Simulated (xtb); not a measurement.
**Energy and gradient calculation, with input and output: CH4F2Sn**

CH4F2Sn, SMILES F[CH2][SnH2][F], computed with GFN2-xTB (xtb 6.7.1).

The geometry was optimised with GFN2-xTB.

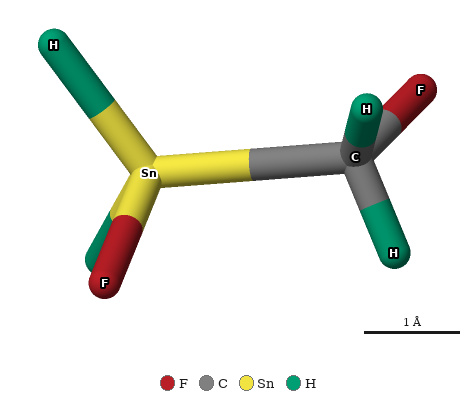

Fig. 1: The input geometry (stick view, seen at a tilt). Sticks mark near contacts. Bond lengths as drawn: C–F 1.36 Å, C–H 1.09 Å, C–Sn 2.21 Å, F–Sn 1.95 Å and H–Sn 1.70 Å.

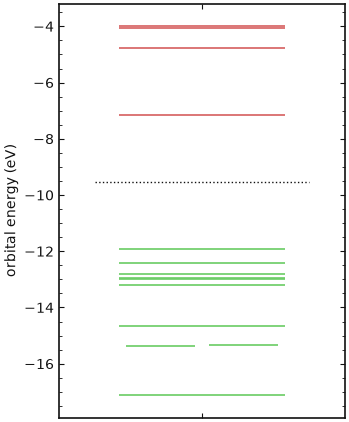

Fig. 2: Orbital energies near the frontier; the dotted line parts filled from empty levels, and levels within 0.02 eV of each other stand side by side. Highest filled −11.92 eV, lowest empty −7.14 eV, 4.78 eV apart.

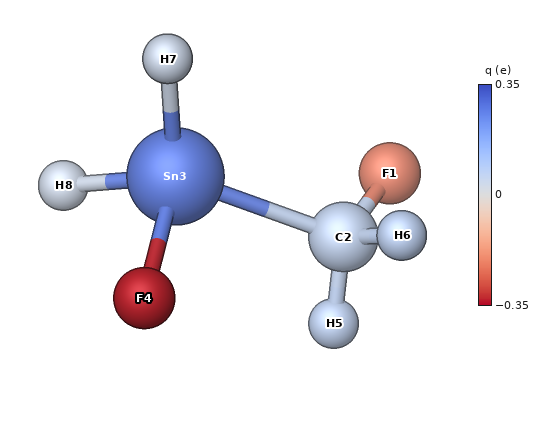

Fig. 3: Mulliken charges, as the colour of each atom (ball-and-stick view, seen at a tilt; atoms are numbered from 1 in the order of the input). By element: F −0.33 to −0.23, C +0.06, Sn +0.27 and H +0.04 to +0.07 e.

The input that produced these results follows, with the program's output.

**Input (input.xyz)**
```
8
CH4F2Sn
F     -0.412010     2.007880     0.763170
C     -0.309260     1.114270    -0.257930
Sn     0.311170    -0.909610     0.378390
F      0.178280    -1.779940    -1.366440
H     -1.289550     1.034910    -0.734090
H      0.427610     1.498150    -0.967900
H      1.933330    -1.186860     0.798900
H     -0.747470    -1.835990     1.330100
```

**File .CHRG**
```
0
```

**File .UHF**
```
0
```

Command:
```bash
xtb input.xyz --json --grad -P 1 > input.out
```

**Output**
```
* xtb version 6.7.1
   ID    Z sym.   atoms
    1    9 F      1, 4
    2    6 C      2
    3   50 Sn     3
    4    1 H      5-8

           -------------------------------------------------
          |                Calculation Setup                |
           -------------------------------------------------

          program call               : xtb input.xyz --json --grad -P 1
          coordinate file            : input.xyz
          omp threads                :                     1

           -------------------------------------------------
          |                 G F N 2 - x T B                 |
           -------------------------------------------------

      * Hamiltonian:
        H0-scaling (s, p, d)           1.850000    2.230000    2.230000
        zeta-weighting                 0.500000
      * Dispersion:
        s8                             2.700000
        a1                             0.520000
        a2                             5.000000
        s9                             5.000000
      * Repulsion:
        kExp                           1.500000    1.000000
        rExp                           1.000000
      * Coulomb:
        alpha                          2.000000
        third order                    shell-resolved
        anisotropic                    true
        a3                             3.000000
        a5                             4.000000
        cn-shift                       1.200000
        cn-exp                         4.000000
        max-rad                        5.000000

          ...................................................
          :                      SETUP                      :
          :.................................................:
          :  # basis functions                  26          :
          :  # atomic orbitals                  25          :
          :  # shells                           13          :
          :  # electrons                        26          :
          :  max. iterations                   250          :
          :  Hamiltonian                  GFN2-xTB          :
          :  restarted?                      false          :
          :  GBSA solvation                  false          :
          :  PC potential                    false          :
          :  electronic temp.          300.0000000     K    :
          :  accuracy                    1.0000000          :
          :  -> integral cutoff          0.2500000E+02      :
          :  -> integral neglect         0.1000000E-07      :
          :  -> SCF convergence          0.1000000E-05 Eh   :
          :  -> wf. convergence          0.1000000E-03 e    :
          :  Broyden damping             0.4000000          :
          :  net charge                          0          :
          :  unpaired electrons                  0          :
          ...................................................

 iter      E             dE          RMSdq      gap      omega  full diag
   1    -15.2786040 -0.152786E+02  0.111E+01    3.76       0.0  T
   2    -15.3197141 -0.411101E-01  0.171E+01    5.18       1.0  T
   3    -15.7259147 -0.406201E+00  0.824E+00    5.13       1.0  T
   4    -15.7715140 -0.455994E-01  0.328E+00    4.83       1.0  T
   5    -15.7776932 -0.617913E-02  0.149E+00    4.79       1.0  T
   6    -15.7792656 -0.157245E-02  0.467E-01    4.76       1.0  T
   7    -15.7794249 -0.159275E-03  0.197E-01    4.78       1.0  T
   8    -15.7794469 -0.220550E-04  0.281E-02    4.79       1.3  T
   9    -15.7794469  0.700951E-07  0.226E-02    4.78       1.6  T
  10    -15.7794475 -0.661022E-06  0.500E-03    4.78       7.1  T
  11    -15.7794476 -0.173054E-07  0.204E-03    4.78      17.4  T
  12    -15.7794476 -0.332435E-08  0.355E-04    4.78      99.6  T
  13    -15.7794476 -0.401794E-10  0.109E-04    4.78     324.9  T

   *** convergence criteria satisfied after 13 iterations ***

         #    Occupation            Energy/Eh            Energy/eV
      -------------------------------------------------------------
         1        2.0000           -0.8418750             -22.9086
       ...           ...                  ...                  ...
         7        2.0000           -0.5386144             -14.6564
         8        2.0000           -0.4847838             -13.1916
         9        2.0000           -0.4776105             -12.9964
        10        2.0000           -0.4761004             -12.9554
        11        2.0000           -0.4706954             -12.8083
        12        2.0000           -0.4569009             -12.4329
        13        2.0000           -0.4380945             -11.9212 (HOMO)
        14                         -0.2623331              -7.1384 (LUMO)
        15                         -0.1751244              -4.7654
        16                         -0.1497215              -4.0741
        17                         -0.1466237              -3.9898
        18                         -0.1026401              -2.7930
       ...                                ...                  ...
        25                          0.6316638              17.1884
      -------------------------------------------------------------
                  HL-Gap            0.1757614 Eh            4.7827 eV
             Fermi-level           -0.3502138 Eh           -9.5298 eV

 SCC (total)                   0 d,  0 h,  0 min,  0.008 sec
 SCC setup                      ...        0 min,  0.000 sec (  1.592%)
 Dispersion                     ...        0 min,  0.000 sec (  0.602%)
 classical contributions        ...        0 min,  0.000 sec (  0.287%)
 integral evaluation            ...        0 min,  0.001 sec ( 12.922%)
 iterations                     ...        0 min,  0.004 sec ( 52.864%)
 molecular gradient             ...        0 min,  0.002 sec ( 29.428%)
 printout                       ...        0 min,  0.000 sec (  1.901%)

         :::::::::::::::::::::::::::::::::::::::::::::::::::::
         ::                     SUMMARY                     ::
         :::::::::::::::::::::::::::::::::::::::::::::::::::::
         :: total energy             -15.727493088780 Eh    ::
         :: gradient norm              0.000942453266 Eh/a0 ::
         :: HOMO-LUMO gap              4.782710340191 eV    ::
         ::.................................................::
         :: SCC energy               -15.779445124975 Eh    ::
         :: -> isotropic ES            0.031723157229 Eh    ::
         :: -> anisotropic ES          0.000284719606 Eh    ::
         :: -> anisotropic XC         -0.003040430789 Eh    ::
         :: -> dispersion             -0.003374719875 Eh    ::
         :: repulsion energy           0.051952036195 Eh    ::
         :: add. restraining           0.000000000000 Eh    ::
         :: total charge              -0.000000000000 e     ::
         :::::::::::::::::::::::::::::::::::::::::::::::::::::

           -------------------------------------------------
          |                Property Printout                |
           -------------------------------------------------

    * Orbital Energies and Occupations

         #    Occupation            Energy/Eh            Energy/eV
      -------------------------------------------------------------
         1        2.0000           -0.8418750             -22.9086
         2        2.0000           -0.8354053             -22.7325
         3        2.0000           -0.7394710             -20.1220
         4        2.0000           -0.6293541             -17.1256
         5        2.0000           -0.5644725             -15.3601
         6        2.0000           -0.5639510             -15.3459
         7        2.0000           -0.5386144             -14.6564
         8        2.0000           -0.4847838             -13.1916
         9        2.0000           -0.4776105             -12.9964
        10        2.0000           -0.4761004             -12.9554
        11        2.0000           -0.4706954             -12.8083
        12        2.0000           -0.4569009             -12.4329
        13        2.0000           -0.4380945             -11.9212 (HOMO)
        14                         -0.2623331              -7.1384 (LUMO)
        15                         -0.1751244              -4.7654
        16                         -0.1497215              -4.0741
        17                         -0.1466237              -3.9898
        18                         -0.1026401              -2.7930
        19                         -0.0603967              -1.6435
        20                          0.0598770               1.6293
        21                          0.1283979               3.4939
        22                          0.1526316               4.1533
        23                          0.3847247              10.4689
        24                          0.4520376              12.3006
        25                          0.6316638              17.1884
      -------------------------------------------------------------
                  HL-Gap            0.1757614 Eh            4.7827 eV
             Fermi-level           -0.3502138 Eh           -9.5298 eV

     #   Z          covCN         q      C6AA      α(0)
     1   9 F        0.797    -0.227    11.514     4.008
     2   6 C        3.500     0.063    21.065     6.811
     3  50 Sn       3.444     0.270   325.741    33.181
     4   9 F        0.708    -0.329    12.664     4.202
     5   1 H        0.925     0.075     2.033     2.230
     6   1 H        0.925     0.073     2.052     2.240
     7   1 H        0.927     0.037     2.490     2.467
     8   1 H        0.927     0.038     2.479     2.462

 Mol. C6AA /au·bohr⁶  :       1237.559182
 Mol. C8AA /au·bohr⁸  :      75214.104080
 Mol. α(0) /au        :         57.601085

Wiberg/Mayer (AO) data.
largest (>0.10) Wiberg bond orders for each atom

 ---------------------------------------------------------------------------
     #   Z sym  total        # sym  WBO       # sym  WBO       # sym  WBO
 ---------------------------------------------------------------------------
     1   9 F    1.071 --     2 C    0.974
     2   6 C    3.877 --     1 F    0.974     6 H    0.963     5 H    0.963
                             3 Sn   0.646     8 H    0.134     7 H    0.134
     3  50 Sn   2.960 --     4 F    0.926     8 H    0.662     7 H    0.661
                             2 C    0.646
     4   9 F    1.123 --     3 Sn   0.926
     5   1 H    0.994 --     2 C    0.963
     6   1 H    0.995 --     2 C    0.963
     7   1 H    0.999 --     3 Sn   0.661     2 C    0.134     8 H    0.126
     8   1 H    0.999 --     3 Sn   0.662     2 C    0.134     7 H    0.126
 ---------------------------------------------------------------------------

Topologies differ in total number of bonds
Writing topology from bond orders to xtbtopo.mol

molecular dipole:
                 x           y           z       tot (Debye)
 q only:        0.146       0.054       0.597
   full:        0.052       0.477       0.605       1.962
molecular quadrupole (traceless):
                xx          xy          yy          xz          yz          zz
 q only:        4.097       0.577      -3.995       1.330      -8.291      -0.102
  q+dip:        6.570       1.488      -6.056       1.336     -10.343      -0.515
   full:        5.692       1.126      -5.202       1.355      -9.812      -0.490

           -------------------------------------------------
          | TOTAL ENERGY              -15.727493088780 Eh   |
          | GRADIENT NORM               0.000942453266 Eh/α |
          | HOMO-LUMO GAP               4.782710340191 eV   |
           -------------------------------------------------

------------------------------------------------------------------------
------------------------------------------------------------------------
 total:
 *  cpu-time:     0 d,  0 h,  0 min,  0.024 sec
 * ratio c/w:     1.000 speedup
 SCF:
 *  cpu-time:     0 d,  0 h,  0 min,  0.008 sec
 * ratio c/w:     1.000 speedup
```

**Standard error**
```
normal termination of xtb
```

**Key numbers**

- outcome: converged
- electrons treated: 26
- total energy: −15.727493 hartree
- dispersion energy: −0.003375 hartree
- basis functions: 26
- largest force: 0.034 eV/Å
- HOMO: −11.92 eV
- LUMO: −7.14 eV
- dipole moment: 1.96 D
- hardware: 1 thread of AMD EPYC (Zen 3), 176 GiB of memory available, shared host
- peak memory: 0.069 GiB
